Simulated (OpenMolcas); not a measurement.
## Multiconfigurational calculation, with input and output: Cr⁴⁺ complex

System: Cr⁴⁺ with 6 ligands (Cl; octahedron, 2.31 Å), embedded in Cs2ZrCl6 by model potentials and point charges, whose field is part of the energies.
Method: state-averaged SS-CASPT2, IPEA shift 0.25, real shift 0.3 hartree, closed shells 3s 3p of the metal and the valence shells of the ligands correlated, active space 2 electrons in the shell 3d, basis ANO-RCC-VTZP on the metal and ANO-RCC-VDZP on the ligands, DKH2 scalar Hamiltonian, spin-orbit coupling by RASSI with atomic mean-field integrals (OpenMolcas).

Summary:

- outcome: converged; degenerate states are split by up to 308 cm⁻¹
- energy of the lowest spin-free term: −3816.95505 hartree
- energy of the lowest spin-orbit level: −3816.95590 hartree
- CASPT2 correlation energy: −1.5111 hartree
- largest spread among components of a term: 308.0 cm⁻¹
- lowest reference weight: 0.678
- hardware: 1 thread of Arm Neoverse V1, 24 GiB of memory available, shared host
- wall time: 1.8 min
- peak memory: 0.2 GiB

Notes:

The components of ¹T1, which symmetry makes degenerate, are split by 308 cm⁻¹ in CASPT2, and those of 3 more by over 50 cm⁻¹. This is an artefact; the levels of such states rest on averages and are uncertain by about as much. To bear in mind: covalent bonds, ligand orbitals missing from the active space; the geometry is set by hand, with no relaxation.

Input:
```
&GATEWAY
Basis set
Cr.ANO-RCC-VTZP.
Cr1 0.0 0.0 0.0 Angstrom
End of basis
Basis set
Cl.ANO-RCC-VDZP.
L1 2.310000 0.000000 0.000000 Angstrom
L2 0.000000 2.310000 0.000000 Angstrom
L3 0.000000 0.000000 2.310000 Angstrom
End of basis
Basis set
Cs.EMB-AIMP.Seijo.0s.0s.ECP.Cs2ZrCl6.
PseudoCharge
* 4 symmetry-unique lattice sites within 7.6 angstrom
End of basis
Basis set
Cl.EMB-AIMP.Seijo.0s.0s.ECP.Cs2ZrCl6.
PseudoCharge
* 12 symmetry-unique lattice sites within 7.6 angstrom
End of basis
Basis set
Zr.EMB-AIMP.Seijo.0s.0s.ECP.Cs2ZrCl6.
PseudoCharge
* 6 symmetry-unique lattice sites within 7.6 angstrom
End of basis
Symmetry
XYZ
AngMom=0.0 0.0 0.0
AMFI
RICD
XField
1385 Angstrom 0
* Evjen-weighted lattice charges
&SEWARD
&RASSCF
FileOrb=start.orb
Symmetry=1
Spin=3
nActEl=2 0 0
Inactive=30 33
Ras2=5 0
CIRoot=10 10 1
SDav=10
CIMx=300
Iter=150 100
PrWF=0.3
OrbListing=Nothing
MaxOrb=0
LevShft=1.0
>>> COPY $Project.JobIph JOB001
&RASSCF
FileOrb=start.orb
Symmetry=1
Spin=1
nActEl=2 0 0
Inactive=30 33
Ras2=5 0
CIRoot=15 15 1
SDav=15
CIMx=300
Iter=150 100
PrWF=0.3
OrbListing=Nothing
MaxOrb=0
LevShft=1.0
>>> COPY $Project.JobIph JOB002
&RASSI
NrOfJobIphs=2 10 15
1 2 3 4 5 6 7 8 9 10
1 2 3 4 5 6 7 8 9 10 11 12 13 14 15
IphNames
JOB001
JOB002
EJob
SpinOrbit
DIPRint=1.0
SOCoupling=1000.0
Subsets=2
Property=9
'ANGMOM' 1 'ANGMOM' 2 'ANGMOM' 3 'MLTPL  1' 1 'MLTPL  1' 2 'MLTPL  1' 3
'AMFI' 1 'AMFI' 2 'AMFI' 3
SOProperty=3
'ANGMOM' 1 'ANGMOM' 2 'ANGMOM' 3
>>> COPY JOB001 $Project.JobIph
&CASPT2
Multistate=10 1 2 3 4 5 6 7 8 9 10
NoMult
Frozen=17 18
IPEA=0.25
Shift=0.3
MaxIter=60
WThr=0.0 0.3 0.05
PrWF=0.5
NoMix
>>> COPY JOB002 $Project.JobIph
&CASPT2
Multistate=15 1 2 3 4 5 6 7 8 9 10 11 12 13 14 15
NoMult
Frozen=17 18
IPEA=0.25
Shift=0.3
MaxIter=60
WThr=0.0 0.3 0.05
PrWF=0.5
NoMix
```

The file start.orb holds starting orbitals from an earlier step. A driver script formed the levels outside the program, from RASSI's spin-orbit matrix and the CASPT2 energies (for multi-state variants, the effective Hamiltonian), averaged over the components of each term or state. The log and the time are those of the CASPT2 step.

Command:
```bash
OMP_NUM_THREADS=1 MOLCAS_MEM=2457 MOLCAS_PROJECT=a pymolcas a.inp > a.log  # once for each step of the input, in one work folder
```

Log (extracts):
```
--- CASPT2 ---
Orbital specifications:
      -----------------------

      Symmetry species                           1   2
                                                ag  au
      Frozen orbitals                           17  18
      Inactive orbitals                         13  15
      Active orbitals                            5   0
      Secondary orbitals                        49  50
      Deleted orbitals                           0   0
      Number of basis functions                 84  83
Type of calculation                        SS-CASPT2
      Fock operator                              state-specific
      IPEA shift                                 0.25
      Real shift                                 0.30
      Imaginary shift                            0.00
      The input orbitals will be transformed to quasi-canonical
Reference energy:       -3815.4439861349
      E2 (Non-variational):      -1.3754855514
      Shift correction:          -0.1361805373
      E2 (Variational):          -1.5116660887
      Total energy:           -3816.9556522235
      Residual norm:              0.0000006746
      Reference weight:           0.68779
      Contributions to the CASPT2 correlation energy
      Active & Virtual Only:         -0.0060344063
      One Inactive Excited:          -0.1666683918
      Two Inactive Excited:          -1.2027827533
Reference energy:       -3815.4439861346
      E2 (Non-variational):      -1.3747805249
      Shift correction:          -0.1359741756
      E2 (Variational):          -1.5107547005
      Total energy:           -3816.9547408351
      Residual norm:              0.0000006348
      Reference weight:           0.68811
      Contributions to the CASPT2 correlation energy
      Active & Virtual Only:         -0.0060406945
      One Inactive Excited:          -0.1659467101
      Two Inactive Excited:          -1.2027931202
::    CASPT2 Root  1     Total energy:  -3816.95565222
::    CASPT2 Root  2     Total energy:  -3816.95474084
::    CASPT2 Root  3     Total energy:  -3816.95474248
::    CASPT2 Root  4     Total energy:  -3816.84267278
::    CASPT2 Root  5     Total energy:  -3816.84264323
::    CASPT2 Root  6     Total energy:  -3816.84263624
::    CASPT2 Root  7     Total energy:  -3816.80772861
::    CASPT2 Root  8     Total energy:  -3816.80772914
::    CASPT2 Root  9     Total energy:  -3816.80770294
::    CASPT2 Root 10     Total energy:  -3816.71663939
--- CASPT2 ---
Orbital specifications:
      -----------------------

      Symmetry species                           1   2
                                                ag  au
      Frozen orbitals                           17  18
      Inactive orbitals                         13  15
      Active orbitals                            5   0
      Secondary orbitals                        49  50
      Deleted orbitals                           0   0
      Number of basis functions                 84  83
Type of calculation                        SS-CASPT2
      Fock operator                              state-specific
      IPEA shift                                 0.25
      Real shift                                 0.30
      Imaginary shift                            0.00
      The input orbitals will be transformed to quasi-canonical
Reference energy:       -3815.3781230061
      E2 (Non-variational):      -1.3998567153
      Shift correction:          -0.1392464313
      E2 (Variational):          -1.5391031467
      Total energy:           -3816.9172261527
      Residual norm:              0.0000003545
      Reference weight:           0.68299
      Contributions to the CASPT2 correlation energy
      Active & Virtual Only:         -0.0115013208
      One Inactive Excited:          -0.1717610735
      Two Inactive Excited:          -1.2165943209
Reference energy:       -3815.3781230060
      E2 (Non-variational):      -1.3998159760
      Shift correction:          -0.1392668469
      E2 (Variational):          -1.5390828229
      Total energy:           -3816.9172058289
      Residual norm:              0.0000003513
      Reference weight:           0.68296
      Contributions to the CASPT2 correlation energy
      Active & Virtual Only:         -0.0115007195
      One Inactive Excited:          -0.1716905338
      Two Inactive Excited:          -1.2166247226
::    CASPT2 Root  1     Total energy:  -3816.91722615
::    CASPT2 Root  2     Total energy:  -3816.91720583
::    CASPT2 Root  3     Total energy:  -3816.91776345
::    CASPT2 Root  4     Total energy:  -3816.91522970
::    CASPT2 Root  5     Total energy:  -3816.91518418
::    CASPT2 Root  6     Total energy:  -3816.81131582
::    CASPT2 Root  7     Total energy:  -3816.81131627
::    CASPT2 Root  8     Total energy:  -3816.81068470
::    CASPT2 Root  9     Total energy:  -3816.85898644
::    CASPT2 Root 10     Total energy:  -3816.79701335
::    CASPT2 Root 11     Total energy:  -3816.79841676
::    CASPT2 Root 12     Total energy:  -3816.79840307
::    CASPT2 Root 13     Total energy:  -3816.69546717
::    CASPT2 Root 14     Total energy:  -3816.69563328
::    CASPT2 Root 15     Total energy:  -3816.66135796
```

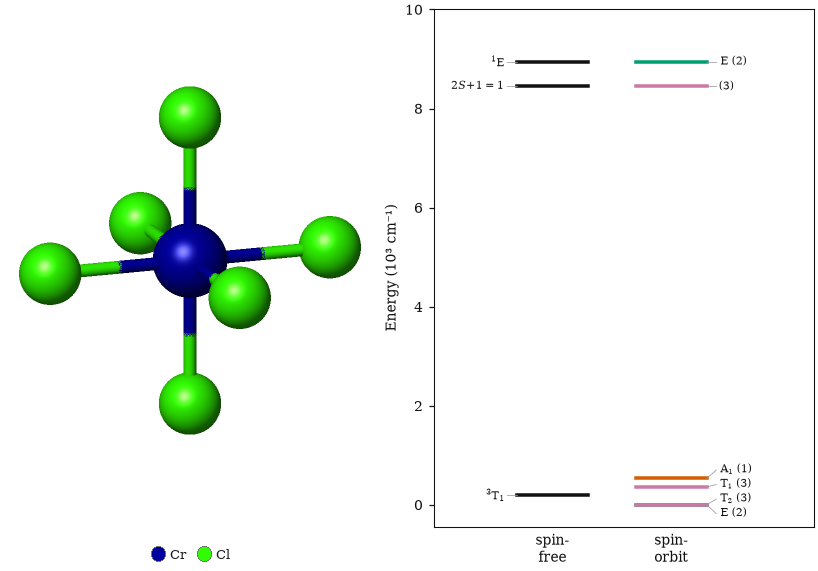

**Figure 1.** Cr⁴⁺ (3d²) as a dopant in Cs₂ZrCl₆, a cluster with its 6 nearest Cl⁻ at 2.310 Å (octahedron) embedded in model potentials and point charges; the geometry was set, not optimised, and its levels. Labels give the representation in O, Td, D4 or D3 as the site allows (double group for half-integer spin) where it could be assigned and, in brackets, the degeneracy; spin-free states, where drawn, share the zero of the spin-orbit levels. The ground level is E, doubly degenerate, 100 % from states of spin multiplicity 3. Its principal g values are all close to zero. The next level lies at 4.6 cm⁻¹ (T₂). The lowest spin-free state is ³T₁.
